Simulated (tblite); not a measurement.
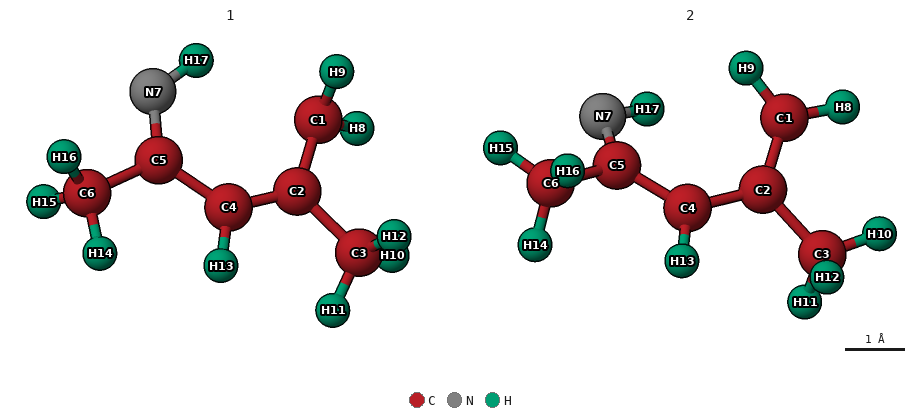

Two geometries of C6H10N (multiplicity 2), drawn at one scale. One is the start of a relaxation, the other its converged end. The picture is a ball-and-stick view, seen from a free direction.

All numbers below come from GFN2-xTB geometry optimisation, gas phase in tblite. 

Which geometry has the lower energy?

Answer. Structure 2 is the relaxed one. The largest move after the best rigid fit is that of H15, 1.18 Å. Largest moves by element: H 1.18 Å, N 0.74 Å, C 0.28 Å. Near-neighbour distances that change, for instance: C2–C4 1.292 → 1.410 Å, C1–C2 1.445 → 1.359 Å, C6–H15 1.132 → 1.085 Å, C1–H8 1.118 → 1.076 Å. Among the angles between lasting bonds that change: C5–N7–H17 126.6° → 114.6°, C2–C1–H8 113.8° → 121.0°, C2–C1–H9 115.6° → 122.3°. Groups turn about C5–C6 by about 65°, C2–C3 by about 40°. Over 140 geometry steps the energy falls by 28.1 kcal/mol.

The GFN2-xTB geometry optimisation behind this (17 atoms in its input) took 0.66 s (wall time) on one thread of Arm Neoverse V2, with a peak memory of 0.18 GiB. The host was shared with other jobs.
